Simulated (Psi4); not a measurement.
**AlH3 (SMILES [AlH3]): HF/jun-cc-pV(D+d)Z (density fitting)**

Aim: the energy difference between two shapes of AlH3 at HF/jun-cc-pV(D+d)Z (density fitting), from 2 runs. 

The calculation is run with Psi4 1.11.

2 further runs of the same task are left out: 1 that didn't finish, 1 set aside as unsound or not needed.

**1. The system as given**

AlH3 has 4 atoms, charge 0, and is taken as a singlet. SMILES: `[AlH3]`. The shape is that of a PBE0-D4/def2-TZVP optimisation.

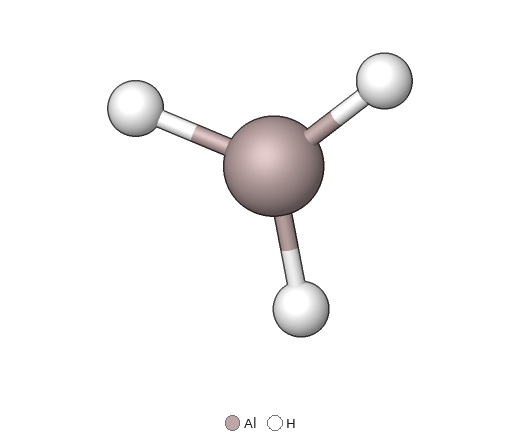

The structure, seen from a chosen angle (aluminium light grey, hydrogen white).

**2. The response to a field at HF/jun-cc-pV(D+d)Z (density fitting)**

The input, job.in:

```
memory 1600 MB

molecule geom {
  0 1
  Al
  H 1 r2
  H 1 r3 2 a3
  H 1 r4 3 a4 2 d4

  r2 = 1.585784
  r3 = 1.585759
  a3 = 120.00306
  r4 = 1.585852
  a4 = 119.9976
  d4 = 179.94931
  symmetry c1
}

set {
  basis    jun-cc-pV(D+d)Z
  scf_type disk_df
}

e, wfn = properties("hf", properties=['dipole_polarizabilities'], return_wfn=True)
```

On the command line:

```sh
$ psi4 -n 1 job.in job.out
```

job.out:

```text
Psi4 1.11 release

   => Loading Basis Set <=

    Name: JUN-CC-PV(D+D)Z
    Role: ORBITAL
    Keyword: BASIS

         ---------------------------------------------------------
                                   SCF
                              RHF Reference
                        1 Threads,   1525 MiB Core
         ---------------------------------------------------------

  ==> Geometry <==

    Molecular point group: c1
    Full point group: C1

    Geometry (in Angstrom), charge = 0, multiplicity = 1:

       Center              X                  Y                   Z               Mass
    ------------   -----------------  -----------------  -----------------  -----------------
         AL           0.000040812641     0.000004425382     0.000002638629    26.981538530000
         H            0.000040812641     0.000004425382     1.585786638629     1.007825032230
         H            0.000040812641     1.373269656328    -0.792950204581     1.007825032230
         H           -0.001174263212    -1.373392558249    -0.792907075554     1.007825032230

  Running in c1 symmetry.

  Rotational constants: A =      4.43438  B =      4.43420  C =      2.21715 [cm^-1]
  Rotational constants: A = 132939.26106  B = 132934.11974  C =  66468.35297 [MHz]
  Nuclear repulsion =   13.592190520681132

  Charge       = 0
  Multiplicity = 1
  Electrons    = 16
  Nalpha       = 8
  Nbeta        = 8

  ==> Algorithm <==

  SCF Algorithm Type is DISK_DF.
  DIIS enabled.
  MOM disabled.
  Fractional occupation disabled.
  Guess Type is SAD.
  Energy threshold   = 1.00e-06
  Density threshold  = 1.00e-06
  Integral threshold = 1.00e-12

  ==> Primary Basis <==

  Basis Set: JUN-CC-PV(D+D)Z
    Blend: JUN-CC-PV(D+D)Z
    Number of shells: 20
    Number of basis functions: 42
    Number of Cartesian functions: 44
    Spherical Harmonics?: true
    Max angular momentum: 2

   => Loading Basis Set <=

    Name: (JUN-CC-PV(D+D)Z AUX)
    Role: JKFIT
    Keyword: DF_BASIS_SCF

  ==> Integral Setup <==

  ==> DiskDFJK: Density-Fitted J/K Matrices <==

    J tasked:                  Yes
    K tasked:                  Yes
    wK tasked:                  No
    Integrals threads:           1
    Memory [MiB]:             1144
    Algorithm:                Core
    Integral Cache:           NONE
    Schwarz Cutoff:          1E-12
    Fitting Condition:       1E-10

   => Auxiliary Basis Set <=

  Basis Set: (JUN-CC-PV(D+D)Z AUX)
    Blend: JUN-CC-PVDZ-JKFIT
    Number of shells: 66
    Number of basis functions: 190
    Number of Cartesian functions: 215
    Spherical Harmonics?: true
    Max angular momentum: 3

  Minimum eigenvalue in the overlap matrix is 2.2031488211E-02.
  Reciprocal condition number of the overlap matrix is 5.4306851917E-03.
    Using symmetric orthogonalization.

  ==> Pre-Iterations <==

  SCF Guess: Superposition of Atomic Densities via on-the-fly atomic UHF (no occupation information).

   -------------------------
    Irrep   Nso     Nmo
   -------------------------
     A         42      42
   -------------------------
    Total      42      42
   -------------------------

  ==> Iterations <==

                           Total Energy        Delta E     RMS |[F,P]|

   @DF-RHF iter SAD:  -242.98552707631501   -2.42986e+02   0.00000e+00
   @DF-RHF iter   1:  -243.63219161363395   -6.46665e-01   1.41832e-03 ADIIS/DIIS
   @DF-RHF iter   2:  -243.63598727231883   -3.79566e-03   3.55899e-04 ADIIS/DIIS
   @DF-RHF iter   3:  -243.63635998829375   -3.72716e-04   4.99978e-05 DIIS
   @DF-RHF iter   4:  -243.63636889390358   -8.90561e-06   4.28059e-06 DIIS
   @DF-RHF iter   5:  -243.63636895122795   -5.73244e-08   7.63314e-07 DIIS
  Energy and wave function converged.

  ==> Post-Iterations <==

    Orbital Energies [Eh]
    ---------------------

    Doubly Occupied:

       1A    -58.477975     2A     -4.893404     3A     -3.209219
       4A     -3.205289     5A     -3.205289     6A     -0.568731
       7A     -0.430386     8A     -0.430372

    Virtual:

       9A      0.014517    10A      0.043233    11A      0.043233
      12A      0.054074    13A      0.071121    14A      0.169210
      15A      0.170773    16A      0.170782    17A      0.389436
      18A      0.389436    19A      0.393353    20A      0.398581
      21A      0.398583    22A      0.405851    23A      0.524793
      24A      0.535265    25A      0.535272    26A      0.836742
      27A      1.014955    28A      1.014976    29A      1.505368
      30A      1.627659    31A      1.717909    32A      1.717935
      33A      1.802666    34A      1.802683    35A      1.911151
      36A      2.100455    37A      2.100471    38A      2.414754
      39A      2.414758    40A      2.553295    41A      2.648839
      42A      2.648891

    Final Occupation by Irrep:
              A
    DOCC [     8 ]
    NA   [     8 ]
    NB   [     8 ]

  @DF-RHF Final Energy:  -243.63636895122795

   => Energetics <=

    Nuclear Repulsion Energy =             13.5921905206811324
    One-Electron Energy =                -365.6158300754403854
    Two-Electron Energy =                 108.3872706035313058
    Total Energy =                       -243.6363689512279507

Computation Completed

Properties will be evaluated at   0.000000,   0.000000,   0.000000 [a0]

Properties computed using the HF density matrix

 Multipole Moments:

 ------------------------------------------------------------------------------------
     Multipole            Electronic (a.u.)      Nuclear  (a.u.)        Total (a.u.)
 ------------------------------------------------------------------------------------

 L = 1.  Multiply by 2.5417464519 to convert [e a0] to [Debye]
 Dipole X            :          0.0019152           -0.0010622            0.0008531
 Dipole Y            :          0.0002211           -0.0001152            0.0001060
 Dipole Z            :          0.0001301           -0.0000687            0.0000614
 Magnitude           :                                                    0.0008618

 ------------------------------------------------------------------------------------

         ---------------------------------------------------------
                       CPSCF Linear Response Solver
         ---------------------------------------------------------

   ==> Requested Responses <==

    Dipole polarizabilities

   ==> Coupled-Perturbed RHF Solver <==

    Maxiter             =         100
    Convergence         =   1.000E-06
    Number of equations =           3
   -----------------------------------------------------
     Iter   Residual RMS      Max RMS  Remain  Time [s]
   -----------------------------------------------------
    Guess      1.854e+00    1.998e+00       3         0
        1      4.713e-01    5.630e-01       3         0
        2      7.605e-02    8.725e-02       3         0
        3      9.434e-03    1.023e-02       3         0
        4      8.181e-04    9.251e-04       3         0
        5      8.720e-05    8.781e-05       3         0
        6      1.398e-05    1.718e-05       3         0
        7      2.220e-06    3.226e-06       2         0
        8      1.738e-07    1.565e-07       0         0
   -----------------------------------------------------

    Solver has converged.

   ==> Response Properties <==

    => Dipole polarizabilities <=

              X          Y          Z
    ----- ---------- ---------- ----------
      X     18.88167    0.00432    0.00249
      Y      0.00432   28.64911    0.00046
      Z      0.00249    0.00046   28.64926

	total time  =          0 seconds =       0.00 minutes

    Psi4 run time: 0:00:00.78
```

Run time: 1.8 s. Hardware: 1 thread of Intel Xeon Platinum 8375C at 2.90GHz (Ice Lake), shared host; peak memory 0.24 GiB.

**3. The distorted shape at the same level**

The input, alh3.xyz:

```xyz
4
AlH3
Al    -0.018054    -0.000790    -0.028076
H      0.610011     0.693621     1.255081
H     -1.362333    -0.823195     0.110207
H      0.746131     0.147940    -1.416533
```

The input, job.py:

```python
import psi4

psi4.set_memory(1600000000)
psi4.set_num_threads(1)
psi4.set_output_file('psi4.out', False)

with open('alh3.xyz') as f:
    atoms = ''.join(f.readlines()[2:])
mol = psi4.geometry('0 1\n' + atoms + 'symmetry c1')

options = {'scf_type': 'disk_df'}
psi4.set_options(options)

result = psi4.properties('scf/jun-cc-pV(D+d)Z', properties=['dipole_polarizabilities'])
print(f'scf/jun-cc-pV(D+d)Z energy: {result:.10f} Eh')
```

On the command line:

```sh
$ python job.py
```

psi4.out:

```text
Psi4 1.11 release

   => Loading Basis Set <=

    Name: JUN-CC-PV(D+D)Z
    Role: ORBITAL
    Keyword: BASIS

         ---------------------------------------------------------
                                   SCF
                              RHF Reference
                        1 Threads,   1525 MiB Core
         ---------------------------------------------------------

  ==> Geometry <==

    Molecular point group: c1
    Full point group: C1

    Geometry (in Angstrom), charge = 0, multiplicity = 1:

       Center              X                  Y                   Z               Mass
    ------------   -----------------  -----------------  -----------------  -----------------
         AL          -0.001611276543    -0.000696492264    -0.001107851290    26.981538530000
         H            0.626453723457     0.693714507736     1.282049148710     1.007825032230
         H           -1.345890276543    -0.823101492264     0.137175148710     1.007825032230
         H            0.762573723457     0.148033507736    -1.389564851290     1.007825032230

  Running in c1 symmetry.

  Rotational constants: A =      4.52290  B =      4.33186  C =      2.21269 [cm^-1]
  Rotational constants: A = 135593.07635  B = 129865.79982  C =  66334.91807 [MHz]
  Nuclear repulsion =   13.578599074438003

  Charge       = 0
  Multiplicity = 1
  Electrons    = 16
  Nalpha       = 8
  Nbeta        = 8

  ==> Algorithm <==

  SCF Algorithm Type is DISK_DF.
  DIIS enabled.
  MOM disabled.
  Fractional occupation disabled.
  Guess Type is SAD.
  Energy threshold   = 1.00e-06
  Density threshold  = 1.00e-06
  Integral threshold = 1.00e-12

  ==> Primary Basis <==

  Basis Set: JUN-CC-PV(D+D)Z
    Blend: JUN-CC-PV(D+D)Z
    Number of shells: 20
    Number of basis functions: 42
    Number of Cartesian functions: 44
    Spherical Harmonics?: true
    Max angular momentum: 2

   => Loading Basis Set <=

    Name: (JUN-CC-PV(D+D)Z AUX)
    Role: JKFIT
    Keyword: DF_BASIS_SCF

  ==> Integral Setup <==

  ==> DiskDFJK: Density-Fitted J/K Matrices <==

    J tasked:                  Yes
    K tasked:                  Yes
    wK tasked:                  No
    Integrals threads:           1
    Memory [MiB]:             1144
    Algorithm:                Core
    Integral Cache:           NONE
    Schwarz Cutoff:          1E-12
    Fitting Condition:       1E-10

   => Auxiliary Basis Set <=

  Basis Set: (JUN-CC-PV(D+D)Z AUX)
    Blend: JUN-CC-PVDZ-JKFIT
    Number of shells: 66
    Number of basis functions: 190
    Number of Cartesian functions: 215
    Spherical Harmonics?: true
    Max angular momentum: 3

  Minimum eigenvalue in the overlap matrix is 2.2064398473E-02.
  Reciprocal condition number of the overlap matrix is 5.4412998653E-03.
    Using symmetric orthogonalization.

  ==> Pre-Iterations <==

  SCF Guess: Superposition of Atomic Densities via on-the-fly atomic UHF (no occupation information).

   -------------------------
    Irrep   Nso     Nmo
   -------------------------
     A         42      42
   -------------------------
    Total      42      42
   -------------------------

  ==> Iterations <==

                           Total Energy        Delta E     RMS |[F,P]|

   @DF-RHF iter SAD:  -242.98453442752114   -2.42985e+02   0.00000e+00
   @DF-RHF iter   1:  -243.63206354881865   -6.47529e-01   1.41955e-03 DIIS/ADIIS
   @DF-RHF iter   2:  -243.63586472048306   -3.80117e-03   3.55672e-04 DIIS/ADIIS
   @DF-RHF iter   3:  -243.63623674917392   -3.72029e-04   5.03577e-05 DIIS
   @DF-RHF iter   4:  -243.63624579217549   -9.04300e-06   4.55688e-06 DIIS
   @DF-RHF iter   5:  -243.63624585864841   -6.64729e-08   7.96196e-07 DIIS
  Energy and wave function converged.

  ==> Post-Iterations <==

    Orbital Energies [Eh]
    ---------------------

    Doubly Occupied:

       1A    -58.478421     2A     -4.893736     3A     -3.209564
       4A     -3.205667     5A     -3.205576     6A     -0.568513
       7A     -0.432462     8A     -0.427917

    Virtual:

       9A      0.014480    10A      0.043158    11A      0.043301
      12A      0.054095    13A      0.071076    14A      0.165599
      15A      0.170844    16A      0.173847    17A      0.389103
      18A      0.389586    19A      0.393368    20A      0.398091
      21A      0.398924    22A      0.405782    23A      0.524554
      24A      0.533293    25A      0.536934    26A      0.836593
      27A      1.006900    28A      1.020606    29A      1.505829
      30A      1.627121    31A      1.712362    32A      1.722709
      33A      1.791434    34A      1.810615    35A      1.912913
      36A      2.096235    37A      2.105810    38A      2.414203
      39A      2.415152    40A      2.551378    41A      2.641869
      42A      2.652186

    Final Occupation by Irrep:
              A
    DOCC [     8 ]
    NA   [     8 ]
    NB   [     8 ]

  @DF-RHF Final Energy:  -243.63624585864841

   => Energetics <=

    Nuclear Repulsion Energy =             13.5785990744380030
    One-Electron Energy =                -365.5860103458296635
    Two-Electron Energy =                 108.3711654127432809
    Total Energy =                       -243.6362458586484081

Computation Completed

Properties will be evaluated at   0.000000,   0.000000,   0.000000 [a0]

Properties computed using the SCF density matrix

 Multipole Moments:

 ------------------------------------------------------------------------------------
     Multipole            Electronic (a.u.)      Nuclear  (a.u.)        Total (a.u.)
 ------------------------------------------------------------------------------------

 L = 1.  Multiply by 2.5417464519 to convert [e a0] to [Debye]
 Dipole X            :         -0.0784739            0.0419341           -0.0365398
 Dipole Y            :         -0.0348769            0.0181265           -0.0167504
 Dipole Z            :         -0.0535762            0.0288323           -0.0247439
 Magnitude           :                                                    0.0472016

 ------------------------------------------------------------------------------------

         ---------------------------------------------------------
                       CPSCF Linear Response Solver
         ---------------------------------------------------------

   ==> Requested Responses <==

    Dipole polarizabilities

   ==> Coupled-Perturbed RHF Solver <==

    Maxiter             =         100
    Convergence         =   1.000E-06
    Number of equations =           3
   -----------------------------------------------------
     Iter   Residual RMS      Max RMS  Remain  Time [s]
   -----------------------------------------------------
    Guess      1.852e+00    1.927e+00       3         0
        1      5.142e-01    5.737e-01       3         0
        2      8.882e-02    9.299e-02       3         0
        3      1.012e-02    1.041e-02       3         0
        4      1.048e-03    1.128e-03       3         0
        5      1.433e-04    1.730e-04       3         0
        6      1.944e-05    2.006e-05       3         0
        7      3.110e-06    3.585e-06       3         0
        8      6.937e-07    7.696e-07       0         0
   -----------------------------------------------------

    Solver has converged.

   ==> Response Properties <==

    => Dipole polarizabilities <=

              X          Y          Z
    ----- ---------- ---------- ----------
      X     26.12055    4.28611   -1.16663
      Y      4.28611   21.95321    1.47383
      Z     -1.16663    1.47383   28.25167

	total time  =          1 seconds =       0.02 minutes
```

On the terminal:

```text
scf/jun-cc-pV(D+d)Z energy: -243.6362458586 Eh
```

It took 1.7 s on 1 thread of Intel Xeon Platinum 8375C at 2.90GHz (Ice Lake), shared host; peak memory 0.24 GiB.

**4. Summary of results**

At HF/jun-cc-pV(D+d)Z (density fitting):

| quantity | value |
| --- | --- |
| first shape: total energy | -243.63637 Eh |
| first shape: dipole moment | 0.00 D |
| first shape: HOMO energy | -11.71 eV |
| first shape: LUMO energy | 0.40 eV |
| first shape: HOMO–LUMO gap | 12.11 eV |
| first shape: mean static polarisability | 25.4 bohr³ |
| distorted shape: total energy | -243.63625 Eh |
| distorted shape: dipole moment | 0.12 D |
| distorted shape: HOMO energy | -11.64 eV |
| distorted shape: LUMO energy | 0.39 eV |
| distorted shape: HOMO–LUMO gap | 12.04 eV |
| distorted shape: mean static polarisability | 25.4 bohr³ |
| energy change with the atoms displaced | 0.003 eV |

In words: With the atoms displaced the energy rises by 0.00 eV (0.3 kJ/mol). The first shape isn't relaxed at this level, so the change isn't measured from a minimum.
